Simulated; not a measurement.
# Al5C: from a guess to a relaxed structure, part 2 of 3

The task: take a trial cell of Al5C to zero force and stress.

DFT PBE, scalar-relativistic, plane waves, PAW.

## (4) Coarse relaxation

input.yaml reads:

```yaml
crystal:
  lattice:
    - [4.02148944, 0.0, 0.0]
    - [-2.01074472, 3.48271202, 0.0]
    - [0.0, 0.0, 4.21919908]
  atoms:
    - { symbol: Al, position: [0.33333333, 0.66666667, 0.31189533] }
    - { symbol: Al, position: [0.33333333, 0.66666667, 0.68810467] }
    - { symbol: Al, position: [0.66666667, 0.33333333, 0.68810467] }
    - { symbol: Al, position: [0.66666667, 0.33333333, 0.31189533] }
    - { symbol: Al, position: [0.0, 0.0, 0.5] }
    - { symbol: C, position: [0.0, 0.0, 0.0] }
basis:
  ecutwfc: 420
kpoints:
  mp_grid: { grid: [6, 6, 4] }
hamiltonian:
  xc: pbe
scf:
  occupations: { method: gaussian, width: 0.1 }
  lower_state_search: "off"
output:
  forces: true
  stress: true
  eigenvalues: true
relax:
  adjacent_minimum: "off"
  f_tol: 0.04
  max_steps: 70
  cell: { stress_tol: 0.4 }
```

Command:

```bash
$ dft run input.yaml --threads 1 --pin off --max-ram 2048MiB --backend cpu --events-out ev --progress --plain --runs-dir out
```

Standard output:

```text
Warning: RAYON_NUM_THREADS=1 ignored (pool sized by the plan → 1); use --threads N
Engine: dft, x86_64-unknown-linux-gnu
Pseudopotentials: kind: paw
Pseudopotential: Al, paw, valence charge 3, recommended cutoff 420 eV (normal), Al.paw
Pseudopotential: C, paw, valence charge 4, recommended cutoff 420 eV (normal), C.paw
Functional definition: PBE
  parameter kappa = 0.804
  parameter beta = 0.06672455060314922
  exchange = pbe_x(kappa = kappa, mu = beta*pi^2/3)
  correlation = pbe_c(beta = beta)
Crystal: 6 atoms, lattice volume = 59.093 Å³
Basis set: ecut = 420 eV, 1167 PW (Γ), exchange–correlation on 54×54×60 points (8 copies of the dense FFT grid, shifted against one another)
Bands: 16, of which v1, the nominal top of the filled ones, is band 10 counted from 1 (9 counted from 0)
Symmetry: 24 space group operations
Space group: P6/mmm (ITA 191), of the structure as read, at distance tolerance 3.9e-5 Å
k-points: 21 of 144
Non-local potential: Al, projectors of the file, l = 0: 2, l = 1: 2, l = 2: 1
Non-local potential: C, projectors of the file, l = 0: 2, l = 1: 2, l = 2: 1
PAW form: soft (Blöchl's): semilocal exchange-correlation on the pseudo side does not see the compensation charge
PAW one-centre angular grid: Al, 110 points (default); XC on 64 Gauss nodes
PAW one-centre angular grid: C, 110 points (default); XC on 64 Gauss nodes
Initial density: superposition of atomic densities (neutral atoms: chi_scale 0, normalization atom), corrected by the library's trained network
Initial wavefunctions: pseudopotential atomic-orbital guess
Functional: x = pbe(κ = 0.804, μ = 0.2195149727645171), c = pbe(β = 0.06672455060314922)
SCF iter   1: F=—  HF=-2912.702567 eV  |F-HF|=—  |Δ(HF+E_count)|=         —  Δρ=1.57e-2  dr2=3.02e-1  ethr=1.77e-3  ⟨swp⟩=7.8  Hψ=2549  notcnv=0
preconditioner: auto → none  [insulator: Δε(μ)=0.102 eV  Ē_g=9.348 eV  σ=0.100 eV  W_gap=0.51  n_scr=8 (ndim 8)  ℏωp=21.1 eV  f_vac=0.000  D(μ)=3.01/eV (n_scr^D=22)  ε∞_Penn≈6.1]
SCF iter   2: F=—  HF=-2912.606215 eV  |F-HF|=—  |Δ(HF+E_count)|=   9.64e-2  Δρ=5.25e-3  dr2=2.32e-2  ethr=1.59e-3  ⟨swp⟩=2.8  Hψ=719  notcnv=0  defer=22
SCF iter   3: F=—  HF=-2912.600052 eV  |F-HF|=—  |Δ(HF+E_count)|=   6.16e-3  Δρ=2.02e-3  dr2=2.28e-3  ethr=1.22e-4  ⟨swp⟩=2.5  Hψ=526  notcnv=0  defer=22
SCF iter   4: F=—  HF=-2912.599606 eV  |F-HF|=—  |Δ(HF+E_count)|=   4.46e-4  Δρ=7.86e-4  dr2=2.44e-4  ethr=1.20e-5  ⟨swp⟩=1.5  Hψ=386  notcnv=0  defer=22
SCF iter   5: F=—  HF=-2912.599578 eV  |F-HF|=—  |Δ(HF+E_count)|=   2.79e-5  Δρ=1.30e-4  dr2=4.36e-6  ethr=1.29e-6  ⟨swp⟩=2.4  Hψ=515  notcnv=0  defer=22
SCF iter   6: F=—  HF=-2912.599744 eV  |F-HF|=—  |Δ(HF+E_count)|=   1.65e-4  Δρ=1.77e-5  dr2=1.16e-7  ethr=2.30e-8  ⟨swp⟩=2.5  Hψ=516  notcnv=0  defer=22
SCF iter   7: F=-2912.599744 eV  HF=-2912.599744 eV  |F-HF|=1.93e-9  |Δ(HF+E_count)|=   4.35e-9  Δρ=3.73e-6  dr2=6.25e-9  ethr=5.26e-10  ⟨swp⟩=10.4  Hψ=1957  notcnv=0
SCF 1 converged in 7 iterations: F = -2912.599744 eV  dr2 = 6.25e-9
relax step   1: F+E_penalty+E_count = -2912.59974372 eV  Δ(F+E_penalty+E_count) = +0.000e0 eV  max|allowed force component| = 2.684e1 eV/Å  Δτ_max = 0.0000 Å  P = +130.723 GPa  Ω = 59.093 Å³  (7 SCF iters, dr2 threshold 1.00e-7 eV, accepted)
Crystal: 6 atoms, lattice volume = 66.838 Å³
Basis set: ecut = 420 eV, 1269 PW (Γ), exchange–correlation on 54×54×60 points (8 copies of the dense FFT grid, shifted against one another)
Initial density: handed on by an earlier stage of this run
Initial wavefunctions: those handed on with the density
SCF iter   1: F=—  HF=-2925.733376 eV  |F-HF|=—  |Δ(HF+E_count)|=         —  Δρ=3.05e-2  dr2=1.51e0  ethr=3.10e-3  ⟨swp⟩=7.1  Hψ=2187  notcnv=0
preconditioner: auto → none  [insulator: Δε(μ)=0.143 eV  Ē_g=8.555 eV  σ=0.100 eV  W_gap=0.62  n_scr=8 (ndim 8)  ℏωp=19.8 eV  f_vac=0.000  D(μ)=2.03/eV (n_scr^D=20)  ε∞_Penn≈6.4]
SCF iter   2: F=—  HF=-2925.313435 eV  |F-HF|=—  |Δ(HF+E_count)|=   4.20e-1  Δρ=1.40e-2  dr2=2.21e-1  ethr=3.10e-3  ⟨swp⟩=2.3  Hψ=741  notcnv=0  defer=22
SCF iter   3: F=—  HF=-2925.253260 eV  |F-HF|=—  |Δ(HF+E_count)|=   6.02e-2  Δρ=6.05e-3  dr2=2.11e-2  ethr=1.16e-3  ⟨swp⟩=2.5  Hψ=576  notcnv=0  defer=27
SCF iter   4: F=—  HF=-2925.242781 eV  |F-HF|=—  |Δ(HF+E_count)|=   1.05e-2  Δρ=1.39e-3  dr2=1.04e-3  ethr=1.11e-4  ⟨swp⟩=1.8  Hψ=456  notcnv=0  defer=28
SCF iter   5: F=—  HF=-2925.242261 eV  |F-HF|=—  |Δ(HF+E_count)|=   5.19e-4  Δρ=1.97e-4  dr2=2.14e-5  ethr=5.49e-6  ⟨swp⟩=1.8  Hψ=431  notcnv=0  defer=28
SCF iter   6: F=—  HF=-2925.242729 eV  |F-HF|=—  |Δ(HF+E_count)|=   4.67e-4  Δρ=3.73e-5  dr2=1.60e-6  ethr=1.13e-7  ⟨swp⟩=2.3  Hψ=511  notcnv=0  defer=28
SCF iter   7: F=-2925.242728 eV  HF=-2925.242728 eV  |F-HF|=4.35e-8  |Δ(HF+E_count)|=   3.65e-7  Δρ=9.43e-6  dr2=7.53e-8  ethr=3.16e-9  ⟨swp⟩=8.4  Hψ=1693  notcnv=0
SCF 2 converged in 7 iterations: F = -2925.242728 eV  dr2 = 7.53e-8
relax step   2: F+E_penalty+E_count = -2925.24272824 eV  Δ(F+E_penalty+E_count) = -1.264e1 eV  max|allowed force component| = 1.167e1 eV/Å  Δτ_max = 0.1124 Å  P = +67.991 GPa  Ω = 66.838 Å³  energy of the carried Pulay correction = -6.798e-3 eV  (7 SCF iters, dr2 threshold 6.00e-7 eV, accepted)
Crystal: 6 atoms, lattice volume = 75.103 Å³
Basis set: ecut = 420 eV, 1509 PW (Γ), exchange–correlation on 54×54×60 points (8 copies of the dense FFT grid, shifted against one another)
SCF iter   1: F=—  HF=-2930.388178 eV  |F-HF|=—  |Δ(HF+E_count)|=         —  Δρ=1.66e-2  dr2=6.50e-1  ethr=3.10e-3  ⟨swp⟩=7.1  Hψ=2083  notcnv=0
preconditioner: auto → Kerker (q_TF=auto, 2.170 Å⁻¹)  [metal: Δε(μ)=0.051 eV  Ē_g=7.921 eV  σ=0.100 eV  W_gap=0.27  n_scr=20 (ndim 8)  ℏωp=18.7 eV  f_vac=0.000  D(μ)=2.82/eV (n_scr^D=20)]
SCF iter   2: F=—  HF=-2930.253279 eV  |F-HF|=—  |Δ(HF+E_count)|=   1.35e-1  Δρ=9.17e-3  dr2=1.90e-1  ethr=3.10e-3  ⟨swp⟩=1.0  Hψ=504  notcnv=0
preconditioner: auto → Resta (q_TF=auto, 2.170 Å⁻¹)  ε∞=6.6  [insulator: Δε(μ)=0.143 eV  Ē_g=7.915 eV  σ=0.100 eV  W_gap=0.67  n_scr=20 (ndim 8)  ℏωp=18.7 eV  f_vac=0.000  D(μ)=2.09/eV (n_scr^D=20)  ε∞_Penn≈6.6]
SCF iter   3: F=—  HF=-2930.196226 eV  |F-HF|=—  |Δ(HF+E_count)|=   5.71e-2  Δρ=1.32e-3  dr2=1.53e-3  ethr=9.98e-4  ⟨swp⟩=2.7  Hψ=561  notcnv=0  defer=18
SCF iter   4: F=—  HF=-2930.195780 eV  |F-HF|=—  |Δ(HF+E_count)|=   4.45e-4  Δρ=1.97e-4  dr2=5.43e-5  ethr=8.06e-6  ⟨swp⟩=2.2  Hψ=559  notcnv=0  defer=19
SCF iter   5: F=—  HF=-2930.195972 eV  |F-HF|=—  |Δ(HF+E_count)|=   1.92e-4  Δρ=3.81e-5  dr2=1.35e-6  ethr=2.86e-7  ⟨swp⟩=2.4  Hψ=508  notcnv=0  defer=22
SCF iter   6: F=-2930.195972 eV  HF=-2930.195972 eV  |F-HF|=1.17e-8  |Δ(HF+E_count)|=   2.02e-7  Δρ=4.41e-6  dr2=2.02e-8  ethr=3.16e-9  ⟨swp⟩=7.7  Hψ=1668  notcnv=0
SCF 3 converged in 6 iterations: F = -2930.195972 eV  dr2 = 2.02e-8
relax step   3: F+E_penalty+E_count = -2930.19597179 eV  Δ(F+E_penalty+E_count) = -4.953e0 eV  max|allowed force component| = 4.546e0 eV/Å  Δτ_max = 0.0695 Å  P = +32.311 GPa  Ω = 75.103 Å³  energy of the carried Pulay correction = -1.320e-2 eV  (6 SCF iters, dr2 threshold 6.00e-7 eV, accepted)
[... from here on, the SCF cycles and remarks between the steps are left out ...]
relax step   4: F+E_penalty+E_count = -2932.00857586 eV  Δ(F+E_penalty+E_count) = -1.813e0 eV  max|allowed force component| = 1.675e0 eV/Å  Δτ_max = 0.0425 Å  P = +13.004 GPa  Ω = 83.667 Å³  energy of the carried Pulay correction = -1.905e-2 eV  (6 SCF iters, dr2 threshold 6.00e-7 eV, accepted)
relax step   5: F+E_penalty+E_count = -2932.53076253 eV  Δ(F+E_penalty+E_count) = -5.222e-1 eV  max|allowed force component| = 4.685e-1 eV/Å  Δτ_max = 0.0257 Å  P = +3.152 GPa  Ω = 90.338 Å³  energy of the carried Pulay correction = -2.317e-2 eV  (6 SCF iters, dr2 threshold 6.00e-7 eV, accepted)
relax step   6: F+E_penalty+E_count = -2932.68149411 eV  Δ(F+E_penalty+E_count) = -1.507e-1 eV  max|allowed force component| = 9.496e-2 eV/Å  Δτ_max = 0.0163 Å  P = -0.155 GPa  Ω = 92.989 Å³  energy of the carried Pulay correction = -2.470e-2 eV  (6 SCF iters, dr2 threshold 6.00e-7 eV, accepted)
relax step   7: F+E_penalty+E_count = -2932.71930052 eV  Δ(F+E_penalty+E_count) = -3.781e-2 eV  max|allowed force component| = 9.072e-2 eV/Å  Δτ_max = 0.0141 Å  P = -1.254 GPa  Ω = 93.860 Å³  energy of the carried Pulay correction = -2.520e-2 eV  (6 SCF iters, dr2 threshold 6.00e-7 eV, accepted)
relax step   8: F+E_penalty+E_count = -2932.72744285 eV  Δ(F+E_penalty+E_count) = -8.142e-3 eV  max|allowed force component| = 6.573e-2 eV/Å  Δτ_max = 0.0003 Å  P = -0.603 GPa  Ω = 93.128 Å³  energy of the carried Pulay correction = -2.478e-2 eV  (6 SCF iters, dr2 threshold 6.00e-7 eV, accepted)
relax step   9: F+E_penalty+E_count = -2932.72933570 eV  Δ(F+E_penalty+E_count) = -1.893e-3 eV  max|allowed force component| = 6.035e-2 eV/Å  Δτ_max = 0.0058 Å  P = +0.149 GPa  Ω = 92.329 Å³  energy of the carried Pulay correction = -2.433e-2 eV  (6 SCF iters, dr2 threshold 6.00e-7 eV, accepted)
relax step  10: F+E_penalty+E_count = -2932.72975151 eV  Δ(F+E_penalty+E_count) = -4.158e-4 eV  max|allowed force component| = 3.937e-3 eV/Å  Δτ_max = 0.0031 Å  P = -0.038 GPa  Ω = 92.524 Å³  energy of the carried Pulay correction = -2.444e-2 eV  (6 SCF iters, dr2 threshold 2.28e-7 eV, accepted)
relax step  11: F+E_penalty+E_count = -2932.94062184 eV  Δ(F+E_penalty+E_count) = -2.109e-1 eV  max|allowed force component| = 1.318e-2 eV/Å  Δτ_max = 0.0000 Å  P = +1.621 GPa  Ω = 92.524 Å³  stress off target by 2.49e0 GPa  SCF on the basis re-selected at this cell (its energy is not comparable with the rows above)  (6 SCF iters)
relax step  12: F+E_penalty+E_count = -2932.95165145 eV  Δ(F+E_penalty+E_count) = -1.103e-2 eV  max|allowed force component| = 7.571e-3 eV/Å  Δτ_max = 0.0010 Å  P = +0.248 GPa  Ω = 94.141 Å³  energy of the carried Pulay correction = -9.995e-4 eV  (6 SCF iters, dr2 threshold 6.00e-7 eV, accepted)
relax step  13: F+E_penalty+E_count = -2932.95201825 eV  Δ(F+E_penalty+E_count) = -3.668e-4 eV  max|allowed force component| = 5.309e-3 eV/Å  Δτ_max = 0.0013 Å  P = +0.025 GPa  Ω = 94.431 Å³  energy of the carried Pulay correction = -1.201e-3 eV  (6 SCF iters, dr2 threshold 5.76e-7 eV, accepted)
iter 1 solved again at ethr=1.61e-7 eV; its pass at ethr=3.10e-3 eV (dr2=3.06e-5 eV) is discarded
SCF iter   1: F=—  HF=-2932.953198 eV  |F-HF|=—  |Δ(HF+E_count)|=         —  Δρ=3.88e-5  dr2=3.12e-7  ethr=1.61e-7  ⟨swp⟩=2.9  Hψ=2885  notcnv=0
preconditioner: auto → Kerker (q_TF=auto, 2.088 Å⁻¹)  [metal: Δε(μ)=0.087 eV  Ē_g=6.811 eV  σ=0.100 eV  W_gap=0.44  n_scr=20 (ndim 8)  ℏωp=16.7 eV  f_vac=0.000  D(μ)=2.32/eV (n_scr^D=20)]
SCF iter   2: F=—  HF=-2932.953268 eV  |F-HF|=—  |Δ(HF+E_count)|=   6.94e-5  Δρ=2.05e-5  dr2=8.35e-8  ethr=1.64e-9  ⟨swp⟩=2.0  Hψ=540  notcnv=0
iter 3 did not close the SCF: its close was put off for the readings that it lacked (scf_convergence_deferred on its scf_iter line)
SCF iter   3: F=-2932.953268 eV  HF=-2932.953268 eV  |F-HF|=7.09e-11  |Δ(HF+E_count)|=   2.87e-7  Δρ=1.84e-6  dr2=2.26e-9  ethr=4.39e-10  ⟨swp⟩=2.0  Hψ=516  notcnv=0
iter 4 did not close the SCF: its close was put off for the readings that it lacked (scf_convergence_deferred on its scf_iter line)
SCF iter   4: F=-2932.953268 eV  HF=-2932.953268 eV  |F-HF|=1.11e-10  |Δ(HF+E_count)|=  9.71e-10  Δρ=7.53e-7  dr2=2.88e-10  ethr=1.19e-11  ⟨swp⟩=1.1  Hψ=355  notcnv=0
iter 5 did not close the SCF: its close was put off for the readings that it lacked (scf_convergence_deferred on its scf_iter line)
SCF iter   5: F=-2932.953268 eV  HF=-2932.953268 eV  |F-HF|=1.36e-12  |Δ(HF+E_count)|=  2.61e-10  Δρ=4.20e-8  dr2=1.09e-12  ethr=1.52e-12  ⟨swp⟩=2.4  Hψ=508  notcnv=0
SCF iter   6: F=-2932.953268 eV  HF=-2932.953268 eV  |F-HF|=0.00e0  |Δ(HF+E_count)|=  1.82e-12  Δρ=6.07e-9  dr2=3.76e-14  ethr=1.00e-12  ⟨swp⟩=1.0  Hψ=756  notcnv=0
SCF 14 converged in 6 iterations: F = -2932.953268 eV  dr2 = 3.76e-14
relax step  14: F+E_penalty+E_count = -2932.95326779 eV  Δ(F+E_penalty+E_count) = -1.250e-3 eV  max|allowed force component| = 5.416e-3 eV/Å  Δτ_max = 0.0000 Å  P = +0.026 GPa  Ω = 94.431 Å³  stress off target by 9.03e-2 GPa  SCF on the basis re-selected at this cell (its energy is not comparable with the rows above)  (6 SCF iters)
basis re-selected at this cell: Δ(F+E_penalty+E_count) = -1.250e-3 eV, ΔP = +0.001 GPa vs the last step (what re-selecting the basis moved, of the pressure what is left beyond the Pulay correction that the steps carried, after the strain that the cell walked since its last selection, with what the two solves' SCF thresholds leave and, on support functions, any second-order correction that the steps lacked; it is no measure of the basis error at this ecutwfc). This SCF's stress stands 9.03e-2 GPa from its target on what of the cell is left free (relax.cell.stress_tol is 4.00e-1 GPa) and its largest allowed force component is 5.42e-3 eV/Å (relax.f_tol is 4.00e-2 eV/Å): within both
SCF converged after 6 iterations
Free energy (F): -2932.953268 eV
Harris-Foulkes:  -2932.953268 eV  (|F-HF|=0.00e0)
Internal energy: -2932.941682 eV  (E = F + TS)
E sigma→0 (E₀):  -2932.947475 eV
Entropy (-TS):   -0.011586 eV (-1.931 meV/atom)
Fermi energy:    7.494661 eV
--- Per-component energies (eV) ---
  E_band       = 53.424792
  E_kinetic    = 186.431702
  E_local      = -53.319888  (includes V_loc(G=0)·N_el)
  E_nonlocal   = 81.906740
  E_hartree    = 29.767096
  E_xc         = -242.392914
  E_vxc        = -198.419854  (∫ρ·V_xc dr)
  E_paw        = -2434.139095  (= ΣΔE_a)
  E_vpaw       = -22.708094  (= ΣTr[D̂ρ^β])
  E_aug_tail   = -0.000008  (compensation charges beyond the density's cutoff)
  E_ewald      = -501.195315
  E_smearing   = -0.011586  (= −TS)
  E_closure    = 0.000000  (closes the sum)
  Σ components = -2932.953268   (vs F -2932.953268, Δ=0.00e0)
--- Forces (eV/Å), atoms counted from 1 ---
  atom   1  Al     0.00000000    -0.00000000     0.00541563
  atom   2  Al     0.00000000     0.00000000    -0.00541563
  atom   3  Al    -0.00000000     0.00000000    -0.00541563
  atom   4  Al     0.00000000    -0.00000000     0.00541563
  atom   5  Al     0.00000000     0.00000000     0.00000000
  atom   6  C      0.00000000    -0.00000000     0.00000000
  max |Σ_I F_I| component: 2.31e-18 eV/Å
--- Stress (GPa, compression-positive) ---
       -0.006333       0.000000       0.000000
        0.000000      -0.006333       0.000000
        0.000000       0.000000       0.090333
  P = ⅓ Tr σ = 0.0259 GPa (0.259 kbar)
--- Band table (eV; the first three rows and the last of 21) ---
  k-point 0: bands = ["-4.3574", "-0.3029", "1.1676", "3.5918", "4.7487", "4.7487", "5.4803", "5.4803", "6.2551", "7.9227", "8.6092", "8.6092", "9.3877", "9.3877", "9.4432", "9.5540"]
  k-point 1: bands = ["-4.1051", "-1.4845", "2.0407", "4.4610", "4.9634", "4.9634", "5.7684", "5.7684", "6.5565", "7.1084", "7.6145", "7.6145", "8.0894", "8.0894", "8.6959", "10.5952"]
  k-point 2: bands = ["-3.6777", "-2.4143", "2.4056", "5.2919", "5.2919", "5.6360", "6.4645", "6.4645", "6.8229", "6.8229", "6.8569", "6.8569", "7.3871", "7.3972", "7.4664", "8.4323"]
  k-point 20: bands = ["-2.4811", "0.7194", "0.7296", "0.7296", "0.7885", "0.7885", "6.7659", "7.4496", "8.1259", "8.1259", "9.8353", "9.8353", "9.8900", "9.8900", "10.0520", "10.6246"]
--- Relaxed structure (12 steps of the walk, 12 accepted, 2 SCFs on fresh bases) ---
  F+E_penalty+E_count = -2932.95326779 eV   max|allowed force component| = 5.416e-3 eV/Å   (the final SCF, on the basis selected at the relaxed cell)
  cell:  # Å, volume = 94.4308 Å³
    - [4.519395139109773, -4.273798818864375e-33, 2.6512742268884e-33]
    - [-2.2596975695548864, 3.9139110002089703, -2.1292619049537055e-33]
    - [2.7816195813850717e-33, -9.735668534847747e-34, 5.338537845957257]
  atoms:
    - { symbol: Al, position: [0.33333333333333326, 0.6666666666666665, 0.24426493636825622] }
    - { symbol: Al, position: [0.33333333333333326, 0.6666666666666665, 0.7557350636317438] }
    - { symbol: Al, position: [0.6666666666666665, 0.33333333333333326, 0.7557350636317438] }
    - { symbol: Al, position: [0.6666666666666665, 0.33333333333333326, 0.24426493636825614] }
    - { symbol: Al, position: [3.3092498196267515e-34, -3.686647904292524e-35, 0.49999999999999994] }
    - { symbol: C, position: [6.041291958467977e-35, -9.21661976073132e-36, 6.76684286933077e-19] }
```

Wall time 32 s (1 thread of Intel Xeon Platinum 8259CL at 2.50GHz (Skylake/Cascade Lake), shared host); peak memory 0.39 GiB.

Step by step:

```csv
step,E - E(step 1) (eV/cell),largest force component (eV/Å),pressure (GPa),volume (Å³)
1,0.0000,26.8421,130.72,59.09
2,-12.6430,11.6696,67.99,66.84
3,-17.5962,4.5463,32.31,75.10
4,-19.4088,1.6754,13.00,83.67
5,-19.9310,0.4685,3.15,90.34
6,-20.0817,0.0950,-0.16,92.99
7,-20.1196,0.0907,-1.25,93.86
8,-20.1277,0.0657,-0.60,93.13
9,-20.1296,0.0603,0.15,92.33
10,-20.1300,0.0039,-0.04,92.52
11,-20.3409,0.0132,1.62,92.52
12,-20.3519,0.0076,0.25,94.14
13,-20.3523,0.0053,0.02,94.43
14,-20.3535,0.0054,0.03,94.43
```

Step 1 is the start. Steps 11, 14 each repeat the geometry before them on a plane-wave basis chosen anew, so the energy can jump there without any move.

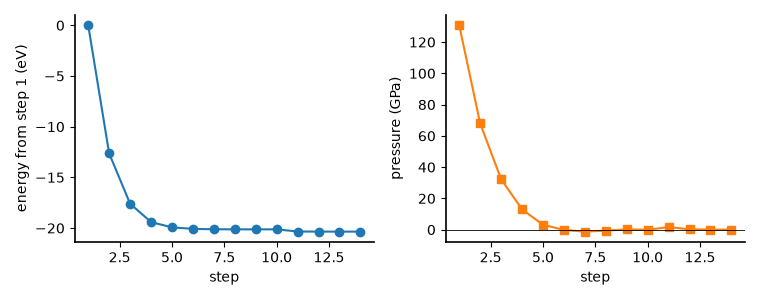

Energy and pressure along the relaxation.

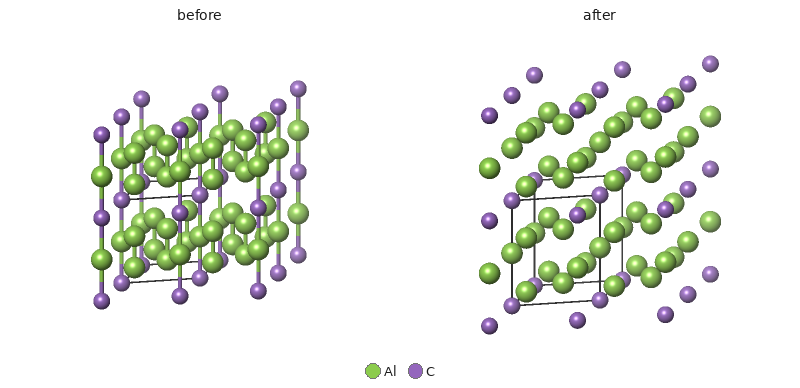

Before and after, at one scale.

|  | before | after | change |
| --- | --- | --- | --- |
| a (Å) | 4.021 | 4.519 | +12.4 % |
| b (Å) | 4.021 | 4.519 | +12.4 % |
| c (Å) | 4.219 | 5.339 | +26.5 % |
| volume (Å³/atom) | 9.85 | 15.74 | +59.8 % |
| shortest distance (Å) | 1.587 | 2.608 | +64.3 % |
| space group (0.01 Å) | P6/mmm | P6/mmm | same |

Forces and stress were held to the start's 24 operations: a distortion of lower symmetry was not tested.

## (5) Spin check on a coarse mesh

input.yaml reads:

```yaml
crystal:
  lattice:
    - [4.5193951391, 0.0, 0.0]
    - [-2.2596975696, 3.9139110002, 0.0]
    - [0.0, 0.0, 5.338537846]
  atoms:
    - { symbol: Al, position: [0.3333333333, 0.6666666667, 0.2442649364] }
    - { symbol: Al, position: [0.3333333333, 0.6666666667, 0.7557350636] }
    - { symbol: Al, position: [0.6666666667, 0.3333333333, 0.7557350636] }
    - { symbol: Al, position: [0.6666666667, 0.3333333333, 0.2442649364] }
    - { symbol: Al, position: [0.0, 0.0, 0.5] }
    - { symbol: C, position: [0.0, 0.0, 0.0], spin: 1.0 }
basis:
  ecutwfc: 420
kpoints:
  mp_grid: { grid: [6, 6, 4] }
hamiltonian:
  xc: pbe
scf:
  occupations: { method: gaussian, width: 0.1 }
  lower_state_search: "off"
output:
  forces: true
  stress: true
  eigenvalues: true
  populations: true
magnetization:
  spin_polarized: true
```

Command:

```bash
$ dft run input.yaml --threads 1 --pin off --max-ram 2048MiB --backend cpu --events-out ev --progress --plain --runs-dir out
```

Standard output, cut to the lines that bear on the results:

```text
[...]
SCF converged after 18 iterations
Magnetization: 0.0000 μB (9.5000 up, 9.5000 down)
Absolute magnetization: 0.0000 μB (∫|ρ↑−ρ↓|, with the PAW one-centre terms)
Spin contamination: 0.0000 ħ² per cell (⟨S²⟩ above its minimum at these occupations)
[...]
  k-point 0 ↑: bands = ["-4.3574", "-0.3029", "1.1676", "3.5918", "4.7487", "4.7487", "5.4803", "5.4803", "6.2551", "7.9227", "8.6092", "8.6092", "9.3877", "9.3877", "9.4432", "9.5540"]
[...]
--- Löwdin populations: 6 sites ---
  site symbol       q [e]    m [muB]
     0     Al      2.8765     0.0000
     1     Al      2.8765     0.0000
     2     Al      2.8765     0.0000
     3     Al      2.8765     0.0000
     4     Al      2.7270     0.0000
     5      C      4.5021    -0.0000
  spilling = 0.013937 (of n_electrons = 19.000000)
```

Run time: 12 s. Hardware: 1 thread of Intel Xeon Platinum 8259CL at 2.50GHz (Skylake/Cascade Lake), shared host; peak memory 0.4 GiB.

By site:

```csv
atom,Löwdin electrons
Al1,2.88
Al2,2.88
Al3,2.88
Al4,2.88
Al5,2.73
C6,4.50
```

The Löwdin counts miss 0.26 of the 19 electrons, which the atomic orbitals do not span, so they are no charges.

The same cell is solved with trial moments on C. The largest site moment that stays is 0.00 μB and the cell's total 0.00 μB. The workflow keeps spin only above 0.25 μB on a site, so the next run goes without spin.

(Part 2 of 3 ends here.)
